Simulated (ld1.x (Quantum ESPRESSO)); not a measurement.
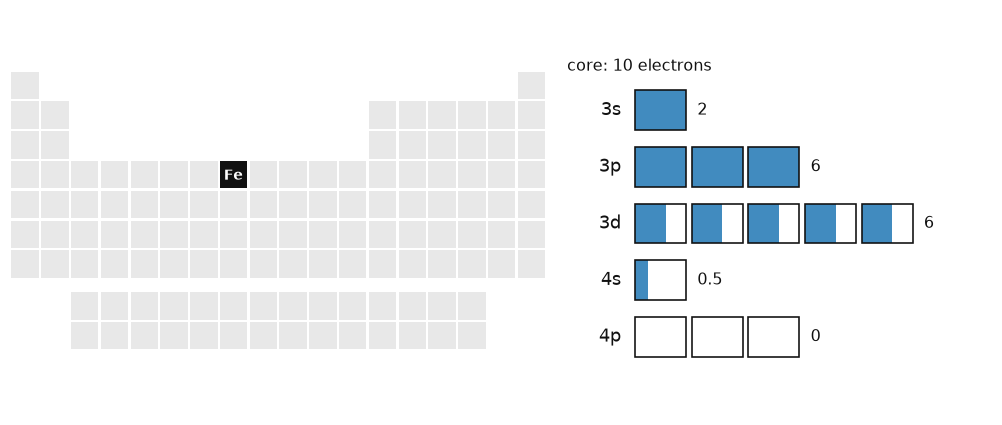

*Left, the place of iron in the periodic table; right, the valence shells of the reference configuration: a box for each of the 2l + 1 orbitals, shaded by the share of the shell that is filled, with the electron count at the right.*

Pseudopotential generation for Fe (part 1 of 2)

System: iron (Fe, Z = 26), core [Ne], reference valence 3s2 3p6 3d6 4s0.5 4p0 (an ion of charge +1.5), valence charge 16.
Method: TM potential, LDA (PZ), non-relativistic, made with ld1.x (Quantum ESPRESSO) 7.5.

### Input
```
 &input
   title='Fe', zed=26., rel=0, dft='PZ', iswitch=3,
   config='[Ar] 3d6 4s0.5 4p0',
   nld=3, rlderiv=1.75, eminld=-10.0, emaxld=5.0, deld=0.04
 /
 &inputp
   pseudotype=2, tm=.true., lloc=-1, rcloc=1.15,
   nlcc=.true., rcore=1.30,
   file_pseudopw='Fe.UPF', file_wfcaegen='ae.wfc', file_wfcncgen='nc.wfc', file_beta='beta', file_chi='chi'
 /
3
3S  1  0   2.00   0.00  1.35  1.35  0.0
3P  2  1   6.00   0.00  1.40  1.40  0.0
3D  3  2   6.00   0.00  1.60  1.60  0.0
 &test
   configts(1)='3s2 3p6 3d6 4s0.5 4p0'
 /
```

### Input of the test run
```
 &input
   title='Fe', zed=26., rel=0, dft='PZ', iswitch=2,
   config='[Ar] 3d6 4s0.5 4p0'
 /
 &test
   file_pseudo='Fe.UPF', nconf=10,
   configts(1)='3s2 3p6 3d6 4s0.5 4p0',
   configts(2)='3s2 3p6 3d6 4s2 4p0',
   configts(3)='3s2 3p6 3d6 4s1 4p0',
   configts(4)='3s2 3p6 3d6 4s0 4p0',
   configts(5)='3s2 3p6 3d5 4s2 4p1',
   configts(6)='3s2 3p6 3d6 4s1 4p1',
   configts(7)='3s2 3p5 3d6 4s2 4p0',
   configts(8)='3s1 3p6 3d6 4s2 4p0',
   configts(9)='3s2 3p6 3d6 4s0.5 4p0', lsdts(9)=1,
   configts(10)='3s2 3p6 3d6 4s2 4p0', lsdts(10)=1
 /
```

Hardware: 1 CPU thread, shared host.

Command:
```bash
ld1.x < Fe.in > Fe.out
```

### Log
```
     Program LD1 v.7.5
     --------------------------- All-electron run ----------------------------

     Fe

     atomic number is 26.00
     dft =PZ   lsd =0 sic =0 latt =0  beta=0.20 tr2=1.0E-14
     Exchange-correlation= PZ
                           (   1   1   0   0   0   0   0)
     mesh =1191 r(mesh) = 101.18024 a.u. xmin = -7.00 dx = 0.01250
     1 Ry =  13.60569312 eV

     n l     nl                  e(Ry)          e(Ha)          e(eV)
     1 0     1S 1( 2.00)      -509.4426      -254.7213     -6931.3197
     2 0     2S 1( 2.00)       -60.0978       -30.0489      -817.6726
     2 1     2P 1( 6.00)       -52.0738       -26.0369      -708.5000
     3 0     3S 1( 2.00)        -7.7021        -3.8510      -104.7919
     3 1     3P 1( 6.00)        -5.3564        -2.6782       -72.8780
     3 2     3D 1( 6.00)        -1.5595        -0.7797       -21.2179
     4 0     4S 1( 0.50)        -1.1959        -0.5979       -16.2709
     4 1     4P 1( 0.00)        -0.8011        -0.4006       -10.9000

     final scf error:  9.1E-15 reached in  27 iterations

     Etot =   -2520.980444 Ry,   -1260.490222 Ha,  -34299.686288 eV

     Ekin =    2517.991332 Ry,    1258.995666 Ha,   34259.017353 eV
     Encl =   -5979.874513 Ry,   -2989.937257 Ha,  -81360.337541 eV
     Eh   =    1045.993176 Ry,     522.996588 Ha,   14231.462162 eV
     Exc  =    -105.090439 Ry,     -52.545219 Ha,   -1429.828262 eV

     normalization and overlap integrals

     s(1S/1S) =  1.000000  <r> =   0.0592  <r2> =    0.0047  r(max) =   0.0389
     s(2S/2S) =  1.000000  <r> =   0.2707  <r2> =    0.0864  r(max) =   0.2269
     s(2P/2P) =  1.000000  <r> =   0.2370  <r2> =    0.0690  r(max) =   0.1812
     s(3S/3S) =  1.000000  <r> =   0.8217  <r2> =    0.7801  r(max) =   0.7078
     s(3P/3P) =  1.000000  <r> =   0.8626  <r2> =    0.8785  r(max) =   0.7167
     s(3D/3D) =  1.000000  <r> =   1.0909  <r2> =    1.5588  r(max) =   0.7078
     s(4S/4S) =  1.000000  <r> =   2.6038  <r2> =    7.7119  r(max) =   2.2354
     s(4P/4P) =  1.000000  <r> =   3.1513  <r2> =   11.3577  r(max) =   2.6964

     ------------------------ End of All-electron run ------------------------

     --------------------- Generating NC pseudopotential ---------------------

      Generating local potential from pseudized AE potential:
      Matching radius rcloc =   1.1500

      Local pseudo, rcloc= 1.152 Estimated cut-off energy=    18.11 Ry

      Computing core charge for nlcc:
     Message from routine set_rho_core:
     d rho/ d r > 0

      Wfc   3S  rcut= 1.339  Using Troullier-Martins method

      Wfc   3P  rcut= 1.408  Using Troullier-Martins method

      Wfc   3D  rcut= 1.595  Using Troullier-Martins method

     ------------------- End of pseudopotential generation -------------------

     --------------------------- All-electron run ----------------------------

     Fe

     atomic number is 26.00
     dft =PZ   lsd =0 sic =0 latt =0  beta=0.20 tr2=1.0E-14
     Exchange-correlation= PZ
                           (   1   1   0   0   0   0   0)
     mesh =1191 r(mesh) = 101.18024 a.u. xmin = -7.00 dx = 0.01250
     1 Ry =  13.60569312 eV

     n l     nl                  e(Ry)          e(Ha)          e(eV)
     1 0     1S 1( 2.00)      -509.4426      -254.7213     -6931.3197
     2 0     2S 1( 2.00)       -60.0978       -30.0489      -817.6726
     2 1     2P 1( 6.00)       -52.0738       -26.0369      -708.5000
     3 0     3S 1( 2.00)        -7.7021        -3.8510      -104.7919
     3 1     3P 1( 6.00)        -5.3564        -2.6782       -72.8780
     3 2     3D 1( 6.00)        -1.5595        -0.7797       -21.2179
     4 0     4S 1( 0.50)        -1.1959        -0.5979       -16.2709
     4 1     4P 1( 0.00)        -0.8011        -0.4006       -10.9000

     final scf error:  9.1E-15 reached in  27 iterations

     Etot =   -2520.980444 Ry,   -1260.490222 Ha,  -34299.686288 eV

     Ekin =    2517.991332 Ry,    1258.995666 Ha,   34259.017353 eV
     Encl =   -5979.874513 Ry,   -2989.937257 Ha,  -81360.337541 eV
     Eh   =    1045.993176 Ry,     522.996588 Ha,   14231.462162 eV
     Exc  =    -105.090439 Ry,     -52.545219 Ha,   -1429.828262 eV

     normalization and overlap integrals

     s(1S/1S) =  1.000000  <r> =   0.0592  <r2> =    0.0047  r(max) =   0.0389
     s(2S/2S) =  1.000000  <r> =   0.2707  <r2> =    0.0864  r(max) =   0.2269
     s(2P/2P) =  1.000000  <r> =   0.2370  <r2> =    0.0690  r(max) =   0.1812
     s(3S/3S) =  1.000000  <r> =   0.8217  <r2> =    0.7801  r(max) =   0.7078
     s(3P/3P) =  1.000000  <r> =   0.8626  <r2> =    0.8785  r(max) =   0.7167
     s(3D/3D) =  1.000000  <r> =   1.0909  <r2> =    1.5588  r(max) =   0.7078
     s(4S/4S) =  1.000000  <r> =   2.6038  <r2> =    7.7119  r(max) =   2.2354
     s(4P/4P) =  1.000000  <r> =   3.1513  <r2> =   11.3577  r(max) =   2.6964

     ------------------------ End of All-electron run ------------------------

     Computing logarithmic derivative in   1.75185
     Computing logarithmic derivative in   1.75185
     Computing the partial wave expansion
     R is outside the sphere for l=    0 j= 0.00
     R is outside the sphere for l=    1 j= 0.00
     R is outside the sphere for l=    2 j= 0.00

     ---------------------- Testing the pseudopotential ----------------------

     Fe

     atomic number is 26.00   valence charge is 16.00
     dft =PZ   lsd =0 sic =0 latt =0  beta=0.20 tr2=1.0E-14
     mesh =1191 r(mesh) = 101.18024 xmin = -7.00 dx = 0.01250

     n l     nl             e AE (Ry)        e PS (Ry)    De AE-PS (Ry)
     1 0     3S   1( 2.00)       -7.70206       -7.70206        0.00000
     2 1     3P   1( 6.00)       -5.35643       -5.35643       -0.00000
     3 2     3D   1( 6.00)       -1.55949       -1.55949       -0.00000
     2 0     4S   1( 0.50)       -1.19589       -1.21613        0.02024  !
     3 1     4P   1( 0.00)       -0.80114       -0.80294        0.00180

     eps = 3.1E-15  iter = 10

     Etot =   -2520.980444 Ry,   -1260.490222 Ha,  -34299.686288 eV
     Etotps =  -317.906180 Ry,    -158.953090 Ha,   -4325.333923 eV

     Ekin =     118.834071 Ry,      59.417036 Ha,    1616.819909 eV
     Encl =    -509.094639 Ry,    -254.547319 Ha,   -6926.585426 eV
     Ehrt =     192.070002 Ry,      96.035001 Ha,    2613.245507 eV
     Ecxc =    -102.529101 Ry,     -51.264550 Ha,   -1394.979480 eV
     (Ecc =     -75.086599 Ry,     -37.543299 Ha,   -1021.605219 eV)
     Epseu=     -17.186514 Ry,      -8.593257 Ha,    -233.834433 eV

     ---------------------- End of pseudopotential test ----------------------
```

### Output of the test run (extracts)
```
     ---------------------- Testing the pseudopotential ----------------------

     Fe

     atomic number is 26.00   valence charge is 16.00
     dft =PZ   lsd =0 sic =0 latt =0  beta=0.20 tr2=1.0E-14
     mesh =1191 r(mesh) = 101.18024 xmin = -7.00 dx = 0.01250

     n l     nl             e AE (Ry)        e PS (Ry)    De AE-PS (Ry)
     1 0     3S   1( 2.00)       -7.70206       -7.70206        0.00000
     2 1     3P   1( 6.00)       -5.35643       -5.35643       -0.00000
     3 2     3D   1( 6.00)       -1.55949       -1.55949       -0.00000
     2 0     4S   1( 0.50)       -1.19589       -1.21613        0.02024  !
     3 1     4P   1( 0.00)       -0.80114       -0.80294        0.00180

     eps = 3.2E-15  iter = 10

     Etot =   -2520.980444 Ry,   -1260.490222 Ha,  -34299.686288 eV
     Etotps =  -317.906180 Ry,    -158.953090 Ha,   -4325.333923 eV

     Ekin =     118.834071 Ry,      59.417036 Ha,    1616.819909 eV
     Encl =    -509.094639 Ry,    -254.547319 Ha,   -6926.585427 eV
     Ehrt =     192.070002 Ry,      96.035001 Ha,    2613.245508 eV
     Ecxc =    -102.529101 Ry,     -51.264550 Ha,   -1394.979480 eV
     (Ecc =     -75.086599 Ry,     -37.543299 Ha,   -1021.605219 eV)
     Epseu=     -17.186514 Ry,      -8.593257 Ha,    -233.834433 eV

     ---------------------- End of pseudopotential test ----------------------

     ---------------------- Testing the pseudopotential ----------------------

     Fe

     atomic number is 26.00   valence charge is 16.00
     dft =PZ   lsd =0 sic =0 latt =0  beta=0.20 tr2=1.0E-14
     mesh =1191 r(mesh) = 101.18024 xmin = -7.00 dx = 0.01250

     n l     nl             e AE (Ry)        e PS (Ry)    De AE-PS (Ry)
     1 0     3S   1( 2.00)       -6.72066       -6.69461       -0.02604  !
     2 1     3P   1( 6.00)       -4.37446       -4.35054       -0.02392  !
     3 2     3D   1( 6.00)       -0.58965       -0.56660       -0.02305  !
     2 0     4S   1( 2.00)       -0.39651       -0.38745       -0.00906  !
     3 1     4P   1( 0.00)       -0.10749       -0.08876       -0.01873  !

     eps = 9.6E-16  iter = 15

     Etot =   -2522.158400 Ry,   -1261.079200 Ha,  -34315.713200 eV
     Etotps =  -319.088649 Ry,    -159.544325 Ha,   -4341.422243 eV
     dEtot_ae =      -1.177956 Ry
     dEtot_ps =      -1.182470 Ry,   Delta E=       0.004513 Ry

     Ekin =     118.207172 Ry,      59.103586 Ha,    1608.290505 eV
     Encl =    -525.057250 Ry,    -262.528625 Ha,   -7143.767817 eV
     Ehrt =     207.238893 Ry,     103.619446 Ha,    2819.628778 eV
     Ecxc =    -103.208984 Ry,     -51.604492 Ha,   -1404.229758 eV
     (Ecc =     -75.086599 Ry,     -37.543299 Ha,   -1021.605219 eV)
     Epseu=     -16.268480 Ry,      -8.134240 Ha,    -221.343951 eV

     ---------------------- End of pseudopotential test ----------------------

     ---------------------- Testing the pseudopotential ----------------------

     Fe

     atomic number is 26.00   valence charge is 16.00
     dft =PZ   lsd =0 sic =0 latt =0  beta=0.20 tr2=1.0E-14
     mesh =1191 r(mesh) = 101.18024 xmin = -7.00 dx = 0.01250

     n l     nl             e AE (Ry)        e PS (Ry)    De AE-PS (Ry)
     1 0     3S   1( 2.00)       -7.34926       -7.33815       -0.01111  !
     2 1     3P   1( 6.00)       -5.00354       -4.99339       -0.01015  !
     3 2     3D   1( 6.00)       -1.21202       -1.20230       -0.00973  !
     2 0     4S   1( 1.00)       -0.91585       -0.92269        0.00684  !
     3 1     4P   1( 0.00)       -0.55373       -0.54374       -0.00999  !

     eps = 4.2E-15  iter = 10

     Etot =   -2521.508034 Ry,   -1260.754017 Ha,  -34306.864520 eV
     Etotps =  -318.440319 Ry,    -159.220159 Ha,   -4332.601253 eV
     dEtot_ae =      -0.527590 Ry
     dEtot_ps =      -0.534139 Ry,   Delta E=       0.006549 Ry

     Ekin =     118.616862 Ry,      59.308431 Ha,    1613.864618 eV
     Encl =    -514.866135 Ry,    -257.433067 Ha,   -7005.110628 eV
     Ehrt =     197.387211 Ry,      98.693605 Ha,    2685.589816 eV
     Ecxc =    -102.771556 Ry,     -51.385778 Ha,   -1398.278248 eV
     (Ecc =     -75.086599 Ry,     -37.543299 Ha,   -1021.605219 eV)
     Epseu=     -16.806701 Ry,      -8.403350 Ha,    -228.666811 eV

     ---------------------- End of pseudopotential test ----------------------

     ---------------------- Testing the pseudopotential ----------------------

     Fe

     atomic number is 26.00   valence charge is 16.00
     dft =PZ   lsd =0 sic =0 latt =0  beta=0.20 tr2=1.0E-14
     mesh =1191 r(mesh) = 101.18024 xmin = -7.00 dx = 0.01250

     n l     nl             e AE (Ry)        e PS (Ry)    De AE-PS (Ry)
     1 0     3S   1( 2.00)       -8.07532       -8.08986        0.01454  !
     2 1     3P   1( 6.00)       -5.72965       -5.74291        0.01326  !
     3 2     3D   1( 6.00)       -1.92557       -1.93847        0.01290  !
     2 0     4S   1( 0.00)       -1.47672       -1.52082        0.04410  !
     3 1     4P   1( 0.00)       -1.04684       -1.07480        0.02796  !

     eps = 6.4E-15  iter = 10

     Etot =   -2520.311844 Ry,   -1260.155922 Ha,  -34290.589528 eV
     Etotps =  -317.222299 Ry,    -158.611150 Ha,   -4316.029258 eV
     dEtot_ae =       0.668600 Ry
     dEtot_ps =       0.683880 Ry,   Delta E=      -0.015281 Ry

     Ekin =     119.057711 Ry,      59.528856 Ha,    1619.862684 eV
     Encl =    -502.937482 Ry,    -251.468741 Ha,   -6842.813035 eV
     Ehrt =     186.581368 Ry,      93.290684 Ha,    2538.568830 eV
     Ecxc =    -102.278658 Ry,     -51.139329 Ha,   -1391.572029 eV
     (Ecc =     -75.086599 Ry,     -37.543299 Ha,   -1021.605219 eV)
     Epseu=     -17.645239 Ry,      -8.822620 Ha,    -240.075707 eV

     ---------------------- End of pseudopotential test ----------------------

     ---------------------- Testing the pseudopotential ----------------------

     Fe

     atomic number is 26.00   valence charge is 16.00
     dft =PZ   lsd =0 sic =0 latt =0  beta=0.20 tr2=1.0E-14
     mesh =1191 r(mesh) = 101.18024 xmin = -7.00 dx = 0.01250

     n l     nl             e AE (Ry)        e PS (Ry)    De AE-PS (Ry)
     1 0     3S   1( 2.00)       -7.28234       -7.25190       -0.03043  !
     2 1     3P   1( 6.00)       -4.92336       -4.89570       -0.02766  !
     3 2     3D   1( 5.00)       -1.08169       -1.04883       -0.03287  !
     2 0     4S   1( 2.00)       -0.55404       -0.55233       -0.00171
     3 1     4P   1( 1.00)       -0.20354       -0.18395       -0.01960  !

     eps = 9.6E-15  iter = 13

     Etot =   -2521.484880 Ry,   -1260.742440 Ha,  -34306.549494 eV
     Etotps =  -318.422537 Ry,    -159.211269 Ha,   -4332.359328 eV
     dEtot_ae =      -0.504436 Ry
     dEtot_ps =      -0.516358 Ry,   Delta E=       0.011921 Ry

     Ekin =     114.408566 Ry,      57.204283 Ha,    1556.607839 eV
     Encl =    -515.281406 Ry,    -257.640703 Ha,   -7010.760688 eV
     Ehrt =     199.591714 Ry,      99.795857 Ha,    2715.583613 eV
     Ecxc =    -102.551261 Ry,     -51.275631 Ha,   -1395.280991 eV
     (Ecc =     -75.086599 Ry,     -37.543299 Ha,   -1021.605219 eV)
     Epseu=     -14.590150 Ry,      -7.295075 Ha,    -198.509101 eV

     ---------------------- End of pseudopotential test ----------------------

     ---------------------- Testing the pseudopotential ----------------------

     Fe

     atomic number is 26.00   valence charge is 16.00
     dft =PZ   lsd =0 sic =0 latt =0  beta=0.20 tr2=1.0E-14
     mesh =1191 r(mesh) = 101.18024 xmin = -7.00 dx = 0.01250

     n l     nl             e AE (Ry)        e PS (Ry)    De AE-PS (Ry)
     1 0     3S   1( 2.00)       -6.84435       -6.83268       -0.01167  !
     2 1     3P   1( 6.00)       -4.49822       -4.48756       -0.01067  !
     3 2     3D   1( 6.00)       -0.70924       -0.69850       -0.01075  !
     2 0     4S   1( 1.00)       -0.47268       -0.47261       -0.00007
     3 1     4P   1( 1.00)       -0.16590       -0.15151       -0.01439  !

     eps = 1.6E-15  iter = 17

     Etot =   -2521.860784 Ry,   -1260.930392 Ha,  -34311.663928 eV
     Etotps =  -318.779071 Ry,    -159.389535 Ha,   -4337.210212 eV
     dEtot_ae =      -0.880340 Ry
     dEtot_ps =      -0.872891 Ry,   Delta E=      -0.007449 Ry

     Ekin =     118.764725 Ry,      59.382362 Ha,    1615.876397 eV
     Encl =    -522.893300 Ry,    -261.446650 Ha,   -7114.325781 eV
     Ehrt =     205.165818 Ry,     102.582909 Ha,    2791.423164 eV
     Ecxc =    -103.067655 Ry,     -51.533827 Ha,   -1402.306883 eV
     (Ecc =     -75.086599 Ry,     -37.543299 Ha,   -1021.605219 eV)
     Epseu=     -16.748659 Ry,      -8.374329 Ha,    -227.877108 eV

     ---------------------- End of pseudopotential test ----------------------

     ---------------------- Testing the pseudopotential ----------------------

     Fe

     atomic number is 26.00   valence charge is 16.00
     dft =PZ   lsd =0 sic =0 latt =0  beta=0.20 tr2=1.0E-14
     mesh =1191 r(mesh) = 101.18024 xmin = -7.00 dx = 0.01250

     n l     nl             e AE (Ry)        e PS (Ry)    De AE-PS (Ry)
     1 0     3S   1( 2.00)       -7.90909       -7.90124       -0.00786  !
     2 1     3P   1( 5.00)       -5.54899       -5.53379       -0.01520  !
     3 2     3D   1( 6.00)       -1.68813       -1.66282       -0.02531  !
     2 0     4S   1( 2.00)       -1.04853       -1.05331        0.00478
     3 1     4P   1( 0.00)       -0.64406       -0.62574       -0.01832  !

     eps = 9.8E-15  iter = 11

     Etot =   -2517.218022 Ry,   -1258.609011 Ha,  -34248.495930 eV
     Etotps =  -314.168124 Ry,    -157.084062 Ha,   -4274.475078 eV
     dEtot_ae =       3.762422 Ry
     dEtot_ps =       3.738056 Ry,   Delta E=       0.024366 Ry

     Ekin =     119.770043 Ry,      59.885022 Ha,    1629.554456 eV
     Encl =    -504.391385 Ry,    -252.195692 Ha,   -6862.594395 eV
     Ehrt =     190.076632 Ry,      95.038316 Ha,    2586.124319 eV
     Ecxc =    -101.993015 Ry,     -50.996507 Ha,   -1387.685658 eV
     (Ecc =     -75.086599 Ry,     -37.543299 Ha,   -1021.605219 eV)
     Epseu=     -17.630399 Ry,      -8.815200 Ha,    -239.873800 eV

     ---------------------- End of pseudopotential test ----------------------

     ---------------------- Testing the pseudopotential ----------------------

     Fe

     atomic number is 26.00   valence charge is 16.00
     dft =PZ   lsd =0 sic =0 latt =0  beta=0.20 tr2=1.0E-14
     mesh =1191 r(mesh) = 101.18024 xmin = -7.00 dx = 0.01250

     n l     nl             e AE (Ry)        e PS (Ry)    De AE-PS (Ry)
     1 0     3S   1( 1.00)       -7.92558       -7.93766        0.01208  !
     2 1     3P   1( 6.00)       -5.56414       -5.55958       -0.00456
     3 2     3D   1( 6.00)       -1.70230       -1.67708       -0.02523  !
     2 0     4S   1( 2.00)       -1.04906       -1.05567        0.00661  !
     3 1     4P   1( 0.00)       -0.64414       -0.62575       -0.01839  !

     eps = 9.3E-15  iter = 17

     Etot =   -2514.857247 Ry,   -1257.428623 Ha,  -34216.375949 eV
     Etotps =  -311.795404 Ry,    -155.897702 Ha,   -4242.192580 eV
     dEtot_ae =       6.123197 Ry
     dEtot_ps =       6.110776 Ry,   Delta E=       0.012421 Ry

     Ekin =     125.193981 Ry,      62.596990 Ha,    1703.350886 eV
     Encl =    -503.674047 Ry,    -251.837024 Ha,   -6852.834523 eV
     Ehrt =     189.820236 Ry,      94.910118 Ha,    2582.635876 eV
     Ecxc =    -101.797447 Ry,     -50.898723 Ha,   -1385.024819 eV
     (Ecc =     -75.086599 Ry,     -37.543299 Ha,   -1021.605219 eV)
     Epseu=     -21.338126 Ry,     -10.669063 Ha,    -290.320000 eV

     ---------------------- End of pseudopotential test ----------------------
```

(Continued in part 2.) Outcome of the run: generated; the pseudo-atom misses its reference levels by up to 0.28 eV (4s, which has no pseudo-wave of its own).

Run time: the run behind this needed 1.9 s of wall time on one thread (processor not recorded).
